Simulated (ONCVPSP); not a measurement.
**Pseudopotential generation for Sn: ONCV, PBE**

Task: generate the file, and judge it by its errors in other configurations, its logarithmic derivatives, its ghosts and its cutoff.

Program: ONCVPSP 4.0.1. Reference atom: PBE, scalar-relativistic, spherical and spin-unpolarised. All values are calculated.

## (1) Starting point

Typed settings, in words:

| Quantity | Value |
| --- | --- |
| element | tin (Sn, Z = 50) |
| type | optimised norm-conserving Vanderbilt (ONCV) |
| frozen core | [Ar] 3d10 |
| valence charge | 22 |
| reference configuration | 4s2 4p6 4d10 5s2 5p2 |
| partial waves | 4s+5s: rc 1.35 bohr, ncon 4, nbas 7, qcut 8.6 1/bohr, 2 projectors; 4p+5p: rc 1.60 bohr, ncon 5, nbas 8, qcut 8.9 1/bohr, 2 projectors; 4d: rc 1.45 bohr, ncon 4, nbas 8, qcut 8.7 1/bohr, 2 projectors, debl 0.6 Ha |
| local potential | polynomial inside 1.30 bohr (lpopt 5, dvloc0 0 Ha) |
| core correction | Teter function, fcfact 2, rcfact 1.3 |

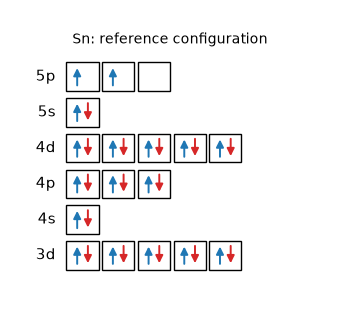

The outer shells as boxes. The arrows follow Hund's rule for the drawing; the calculation itself is spin-unpolarised.

## (2) Generating the potential

Contents of Sn.dat:

```
# ATOM AND REFERENCE CONFIGURATION
# atsym  z   nc   nv     iexc    psfile
  Sn 50.00    6    5        4      upf
#
#   n    l    f
    1    0    2.00
    2    0    2.00
    2    1    6.00
    3    0    2.00
    3    1    6.00
    3    2   10.00
    4    0    2.00
    4    1    6.00
    4    2   10.00
    5    0    2.00
    5    1    2.00
#
# PSEUDOPOTENTIAL AND OPTIMIZATION
# lmax
    2
#
#   l,   rc,      ep,       ncon, nbas, qcut
    0    1.35    0.00    4    7    8.60
    1    1.60    0.00    5    8    8.90
    2    1.45    0.00    4    8    8.70
#
# LOCAL POTENTIAL
# lloc, lpopt,  rc(5),   dvloc0
    4    5    1.30    0.00
#
# VANDERBILT-KLEINMAN-BYLANDER PROJECTORs
# l, nproj, debl
    0    2    2.30
    1    2    1.60
    2    2    0.60
#
# MODEL CORE CHARGE
# icmod, fcfact, rcfact
    3    2.00    1.30
#
# LOG DERIVATIVE ANALYSIS
# epsh1, epsh2, depsh
   -6.00    5.00    0.04
#
# OUTPUT GRID
# rlmax, drl
    6.00    0.01
#
# TEST CONFIGURATIONS
# ncnf
    4
# nvcnf
#   n    l    f
    5
    4    0    2.00
    4    1    6.00
    4    2   10.00
    5    0    2.00
    5    1    1.00
#
    5
    4    0    2.00
    4    1    6.00
    4    2   10.00
    5    0    2.00
    5    1    0.00
#
    5
    4    0    2.00
    4    1    6.00
    4    2   10.00
    5    0    1.00
    5    1    0.00
#
    5
    4    0    2.00
    4    1    6.00
    4    2   10.00
    5    0    1.00
    5    1    2.00
#
```

Launch:

```console
$ oncvpsp.x < Sn.dat > Sn.out
```

What the program wrote to Sn.out (without the consistency checks and plot data):

```text
ONCVPSP  (Optimized Norm-Conservinng Vanderbilt PSeudopotential)
scalar-relativistic version 4.0.1

#   n    l    f        energy (Ha)
    1    0    2.00    -1.0662547E+03
    2    0    2.00    -1.6096598E+02
    2    1    6.00    -1.4449653E+02
    3    0    2.00    -3.1062333E+01
    3    1    6.00    -2.5680795E+01
    3    2   10.00    -1.7397997E+01
    4    0    2.00    -4.9218508E+00
    4    1    6.00    -3.2964217E+00
    4    2   10.00    -9.4956597E-01
    5    0    2.00    -3.8767815E-01
    5    1    2.00    -1.3576403E-01

Reference configufation results
  iterations    25
  all-electron total energy (Ha)   -6.17720227D+03

Begin loop to  construct optimized pseudo wave functions
and semi-local pseudopoentials for all angular momenta

Calculating optimized projector #   1

 for l=   0

    Fraction of norm inside rc  0.957289
    Optimizing pswf for qcut=   8.61 a_B^-1,  ecut=  37.09 Ha
    Residual kinetic energy error=  2.86D-05 Ha

    Energy error per electron        Cutoff
         Ha          eV             Ha
         0.01000     0.27211       23.02
         0.00100     0.02721       29.43
         0.00010     0.00272       34.29
         0.00001     0.00027       61.95

Calculating optimized projector #   2

 for l=   0

    Fraction of norm inside rc  0.074512
    Optimizing pswf for qcut=   8.61 a_B^-1,  ecut=  37.09 Ha
    Residual kinetic energy error=  4.81D-05 Ha

    Energy error per electron        Cutoff
         Ha          eV             Ha
         0.01000     0.27211       20.06
         0.00100     0.02721       28.84
         0.00010     0.00272       35.07
         0.00001     0.00027       67.93

Calculating optimized projector #   1

 for l=   1

    Fraction of norm inside rc  0.973716
    Optimizing pswf for qcut=   8.91 a_B^-1,  ecut=  39.67 Ha
    Residual kinetic energy error=  1.52D-06 Ha

    Energy error per electron        Cutoff
         Ha          eV             Ha
         0.01000     0.27211       19.25
         0.00100     0.02721       23.85
         0.00010     0.00272       27.63
         0.00001     0.00027       30.71

Calculating optimized projector #   2

 for l=   1

    Fraction of norm inside rc  0.056559
    Optimizing pswf for qcut=   8.91 a_B^-1,  ecut=  39.67 Ha
    Residual kinetic energy error=  1.78D-06 Ha

    Energy error per electron        Cutoff
         Ha          eV             Ha
         0.01000     0.27211       13.97
         0.00100     0.02721       19.23
         0.00010     0.00272       23.27
         0.00001     0.00027       27.38

WARNING wellstate: negative energy specified for n= 5 l=  2
WARNING scattering state with energy  0.25000000
WARNING will be used for the first projector

   Wellstate for l =  2  n =  5
     eigenvalue =   0.2500
     asymptotic potential =   0.7500
     half-point radius =  5.9571

Calculating optimized projector #   1

 for l=   2

    Fraction of norm inside rc  0.807887
    Optimizing pswf for qcut=   8.71 a_B^-1,  ecut=  37.91 Ha
    Residual kinetic energy error=  1.85D-04 Ha

    Energy error per electron        Cutoff
         Ha          eV             Ha
         0.01000     0.27211       28.32
         0.00100     0.02721       33.99
         0.00010     0.00272       47.75
         0.00001     0.00027      110.14

Calculating optimized projector #   2

 for l=   2

    Fraction of norm inside rc  0.034258
    Optimizing pswf for qcut=   8.71 a_B^-1,  ecut=  37.91 Ha
    Residual kinetic energy error=  2.50D-05 Ha

    Energy error per electron        Cutoff
         Ha          eV             Ha
         0.01000     0.27211       21.30
         0.00100     0.02721       28.86
         0.00010     0.00272       34.82
         0.00001     0.00027       41.77

Construct Vanderbilt / Kleinmman-Bylander projectors

B matrix Hermiticity error, ll=   0
   1   2    8.2586E-04

  Orthonormal projector coefficients -1.2322E+01  5.0391E+00

B matrix Hermiticity error, ll=   1
   1   2    3.6419E-04

  Orthonormal projector coefficients  3.0955E+00 -1.5675E-01

B matrix Hermiticity error, ll=   2
   1   2    1.0666E-04

  Orthonormal projector coefficients -2.2624E+00 -9.8551E-01

Model core correction analysis
  based on d2Exc/dn_idn_j

d2excae - all-electron derivatives

   -3.540356D-02   -3.215368D-02   -2.363178D-02   -2.442210D-03
   -1.209593D-03
   -3.215380D-02   -3.032038D-02   -2.383327D-02   -2.851232D-03
   -1.253863D-03
   -2.363196D-02   -2.383336D-02   -2.243287D-02   -6.464455D-03
   -2.778166D-03
   -2.442141D-03   -2.851067D-03   -6.464000D-03   -2.582031D-02
   -2.049518D-02
   -1.209594D-03   -1.253824D-03   -2.777884D-03   -2.049358D-02
   -2.344437D-02

d2excps - pseudofunction derivatives with no core correction

   -4.294171D-02   -3.637594D-02   -2.456840D-02   -3.575811D-03
   -1.533278D-03
   -3.637681D-02   -3.357011D-02   -2.520410D-02   -3.443551D-03
   -1.505955D-03
   -2.456869D-02   -2.520420D-02   -2.398802D-02   -6.466590D-03
   -2.831062D-03
   -3.575750D-03   -3.443417D-03   -6.466136D-03   -2.595299D-02
   -2.052491D-02
   -1.533351D-03   -1.505929D-03   -2.830780D-03   -2.052331D-02
   -2.346247D-02

rms 2nd derivative error    2.141132E-03

rmatch, rhocmatch    0.5447   40.0778

Teter function model core charge with specified parameters

d2excps - pseudofunction derivatives with core correction

   -3.570945D-02   -3.257864D-02   -2.352789D-02   -2.623077D-03
   -1.287682D-03
   -3.257873D-02   -3.090817D-02   -2.430981D-02   -3.007423D-03
   -1.339050D-03
   -2.352800D-02   -2.430987D-02   -2.362191D-02   -6.365740D-03
   -2.775409D-03
   -2.623013D-03   -3.007264D-03   -6.365283D-03   -2.582110D-02
   -2.049636D-02
   -1.287684D-03   -1.339012D-03   -2.775126D-03   -2.049476D-02
   -2.345216D-02

rms 2nd derivative error    3.376558E-04

Pseudoatom total energy -214.247592

Diagnostic tests using Vanderbilt-Kleinman-Bylander pseudopotentials
  1 or more projectors used as specified by nproj input data

   l    rcore       rmatch      e in        delta e   norm test  slope test

   0   1.3521097   1.3931627  -4.9218508  -0.0009975   1.0096242   1.0094522
   0   1.3521097   1.3931627  -0.3876781   0.0000584   1.0004848   1.0002730

   1   1.6082493   1.6570792  -3.2964217   0.0000009   1.0002795   1.0002671
   1   1.6082493   1.6570792  -0.1357640   0.0000046   1.0000370   1.0000321

   2   1.4527393   1.4968476  -0.9495660  -0.0000138   1.0001692   1.0001845
   2   1.4527393   1.4968476   0.2500000  -0.0000087   1.0003263   1.0003263

 Testing for bound ghosts
   n   l    E NL Schr. Eq   E Basis Diag.   E Cutoff

   1   0       -4.922848       -4.922847    104.30
       0                       -3.734006    104.30  WARNING - GHOST(-)
   2   0       -0.387620       -0.323645    104.30

   2   1       -3.296421       -3.296421    118.06
   3   1       -0.135759       -0.066094    118.06

   3   2       -0.949580       -0.949278    163.58

 Testing for highly-localized positive-energy ghosts
       l    <radius>/rc     E Basis Diag.   E Cutoff

Test configuration 0

   n   l     f        eae           eps        diff
   1   0  2.0000-1066.25467375
   2   0  2.0000 -160.96597558
   2   1  6.0000 -144.49652697
   3   0  2.0000  -31.06233310
   3   1  6.0000  -25.68079503
   3   2 10.0000  -17.39799707
   4   0  2.0000   -4.92185075   -4.92284823   -9.97D-04
   4   1  6.0000   -3.29642165   -3.29642076    8.89D-07
   4   2 10.0000   -0.94956597   -0.94957980   -1.38D-05
   5   0  2.0000   -0.38767815   -0.38761976    5.84D-05
   5   1  2.0000   -0.13576403   -0.13575939    4.64D-06

    Total energies and differences
      AE_ref= -6.17720227D+03  AE_tst= -6.17720227D+03  dif=  0.00D+00
      PS_ref= -2.14247592D+02  PS_tst= -2.14247592D+02  dif=  4.55D-13
      PSP excitation error= -4.55D-13

Test configuration 1

   n   l     f        eae           eps        diff
   1   0  2.0000-1066.55068153
   2   0  2.0000 -161.26053810
   2   1  6.0000 -144.79125816
   3   0  2.0000  -31.35649982
   3   1  6.0000  -25.97497354
   3   2 10.0000  -17.69213282
   4   0  2.0000   -5.21546190   -5.21663486   -1.17D-03
   4   1  6.0000   -3.59004514   -3.59016871   -1.24D-04
   4   2 10.0000   -1.24234697   -1.24239585   -4.89D-05
   5   0  2.0000   -0.65457098   -0.65452996    4.10D-05
   5   1  1.0000   -0.37688501   -0.37687919    5.82D-06

    Total energies and differences
      AE_ref= -6.17720227D+03  AE_tst= -6.17694963D+03  dif=  2.53D-01
      PS_ref= -2.14247592D+02  PS_tst= -2.13994896D+02  dif=  2.53D-01
      PSP excitation error= -5.34D-05

Test configuration 2

   n   l     f        eae           eps        diff
   1   0  2.0000-1066.90399174
   2   0  2.0000 -161.61071842
   2   1  6.0000 -145.14177741
   3   0  2.0000  -31.70583312
   3   1  6.0000  -26.32432809
   3   2 10.0000  -18.04140377
   4   0  2.0000   -5.56333951   -5.56498527   -1.65D-03
   4   1  6.0000   -3.93780369   -3.93825063   -4.47D-04
   4   2 10.0000   -1.58788824   -1.58803340   -1.45D-04
   5   0  2.0000   -0.95884427   -0.95886291   -1.86D-05

    Total energies and differences
      AE_ref= -6.17720227D+03  AE_tst= -6.17643687D+03  dif=  7.65D-01
      PS_ref= -2.14247592D+02  PS_tst= -2.13482008D+02  dif=  7.66D-01
      PSP excitation error= -1.80D-04

Test configuration 3

   n   l     f        eae           eps        diff
   1   0  2.0000-1067.35626714
   2   0  2.0000 -162.05694049
   2   1  6.0000 -145.58836272
   3   0  2.0000  -32.15155356
   3   1  6.0000  -26.77004380
   3   2 10.0000  -18.48691268
   4   0  2.0000   -6.00630796   -6.00952908   -3.22D-03
   4   1  6.0000   -4.38002415   -4.38143565   -1.41D-03
   4   2 10.0000   -2.02354475   -2.02397520   -4.30D-04
   5   0  1.0000   -1.32156155   -1.32183150   -2.70D-04

    Total energies and differences
      AE_ref= -6.17720227D+03  AE_tst= -6.17529867D+03  dif=  1.90D+00
      PS_ref= -2.14247592D+02  PS_tst= -2.12343454D+02  dif=  1.90D+00
      PSP excitation error= -5.33D-04

Test configuration 4

   n   l     f        eae           eps        diff
   1   0  2.0000-1066.60795705
   2   0  2.0000 -161.31655524
   2   1  6.0000 -144.84717792
   3   0  2.0000  -31.41328554
   3   1  6.0000  -26.03173126
   3   2 10.0000  -17.74879221
   4   0  2.0000   -5.27239825   -5.27433873   -1.94D-03
   4   1  6.0000   -3.64673914   -3.64730493   -5.66D-04
   4   2 10.0000   -1.29656301   -1.29674750   -1.84D-04
   5   0  1.0000   -0.68727307   -0.68733341   -6.03D-05
   5   1  2.0000   -0.40279625   -0.40282006   -2.38D-05

    Total energies and differences
      AE_ref= -6.17720227D+03  AE_tst= -6.17666852D+03  dif=  5.34D-01
      PS_ref= -2.14247592D+02  PS_tst= -2.13713759D+02  dif=  5.34D-01
      PSP excitation error= -7.83D-05
```

It took 4.9 s on 1 thread of Intel Xeon Platinum 8488C, shared host.

The projector energies used in the d channel were -0.950, 0.250 Ha; the program set a typed value aside.

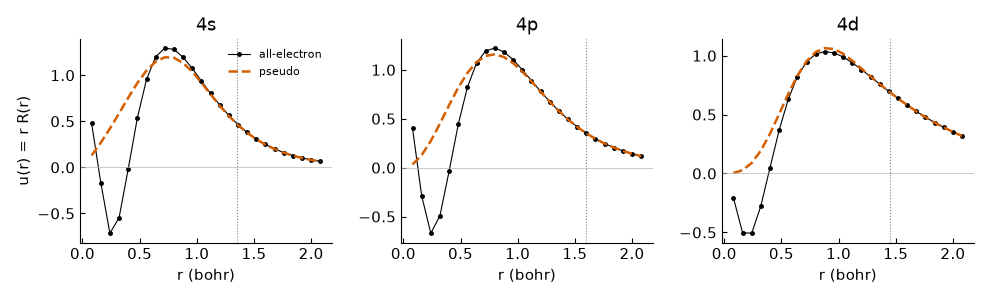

Bound waves of the atom and their pseudo partners (4s, 4p, 4d), with the matching radii dotted. The curves join 26 sampled radii, too few to resolve the innermost nodes.

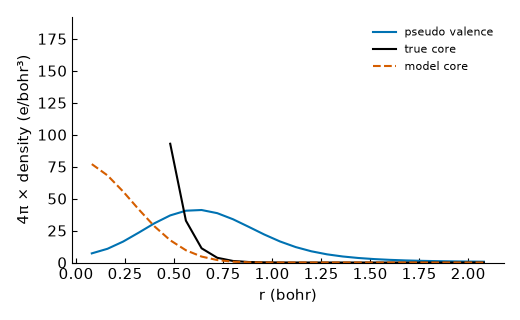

Valence density, true core and model core. The true core is left out near the nucleus, where the program caps it.

## (3) Transferability, from the output's test configurations

The tests as a table, with energies relative to 4s2 4p6 4d10 5s2 5p2.

```tsv
valence configuration	charge	ΔE all-electron (eV)	error AE − PS (meV)
4s2 4p6 4d10 5s2 5p1	+1	6.875	-1.5
4s2 4p6 4d10 5s2 5p0	+2	20.828	-4.9
4s2 4p6 4d10 5s1 5p0	+3	51.800	-15
4s2 4p6 4d10 5s1 5p2	+1	14.524	-2.1
```

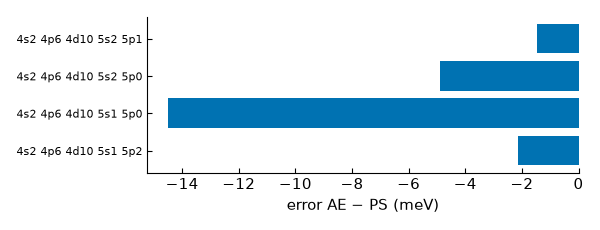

Error of the potential in each test configuration.

## (4) Scattering by logarithmic derivatives

Taken from the files of the generation run. The phase is arctan(r·R′/R) of the radial function R, unwrapped, with energies in Ha. A pole is an energy at which the radial function vanishes at the test radius. The pseudo phase is shifted by a multiple of π to meet the all-electron one at the reference energy. Levels narrower than the energy grid can be missing from the poles. The last column is the largest difference on the grid between −0.5 and +0.5 Ha.

| channel | radius (bohr) | reference (Ha) | poles AE | poles PS | window around the reference with phases within 0.05 rad (Ha) | largest difference near zero (rad) |
| --- | --- | --- | --- | --- | --- | --- |
| s | 1.37 | -0.39 | -4.33 | -4.39, -3.64 | -3.4 to 1.4 | 0.006 |
| p | 1.63 | -0.14 | -3.04 | -3.04 | the whole range | 0.000 |
| d | 1.47 | -0.95 | 0.07 | 0.07 | the whole range | 0.000 |

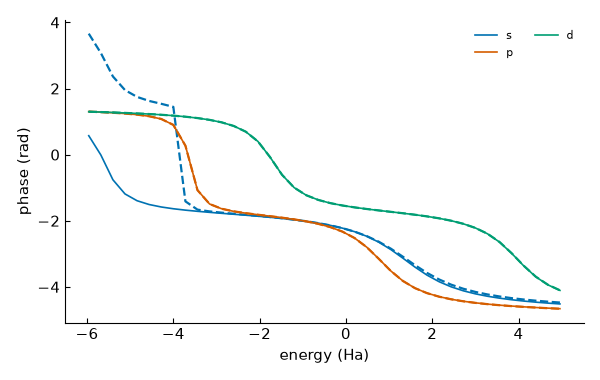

All-electron (solid) and pseudo (dashed) phases against energy.

## (5) Plane-wave cutoff and ghosts

From the same output: the cutoffs (Ha) at which the residual kinetic energy of the hardest occupied pseudo-wave falls to 1 and 0.1 mHa per electron are 34 Ha and 48 Ha.

The program's own ghost test: GHOST(-) flagged for s at -101.6 eV; no localised positive-energy state flagged.

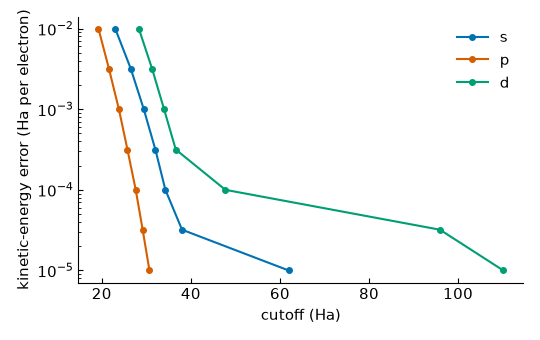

Convergence profile of the first projector's wave in each channel.

## (6) Summary of results

| quantity | value |
| --- | --- |
| cutoffs for 1 and 0.1 mHa per electron, occupied waves | 34 Ha and 48 Ha |
| bound ghosts | s at -101.61 eV |
| GHOST(+) flags | none at low energy |
| largest miss of a reference level | 27 meV (4s) |
| largest test error (AE − PS) | -15 meV, for 4s2 4p6 4d10 5s1 5p0 |
| largest phase difference near zero energy, channels read | 0.006 rad |
| rms error of d²Exc/dn², without and with the model core | 2.14 and 0.34 mHa |
| projector energies reset by the program | d: -0.950, 0.250 Ha |

It has a bound ghost (s), a state that the atom doesn't have, and that rules the file out. The worst unpolarised test, 4s2 4p6 4d10 5s1 5p0, is off by 15 meV on 51.8 eV; by total energies transferability rates as good. Atomic tests can pass in spite of a ghost, since they solve only for the levels asked. By its cutoff, 34 Ha for the looser tolerance, it is of middling hardness. At the looser tolerance the 4d wave is the slowest; 4s needs 29 Ha. Near zero energy the phases of the channels with partial waves agree within 0.006 rad. The pseudo curves have a pole with no partner nearby in the atom's: s at -3.64 Ha.
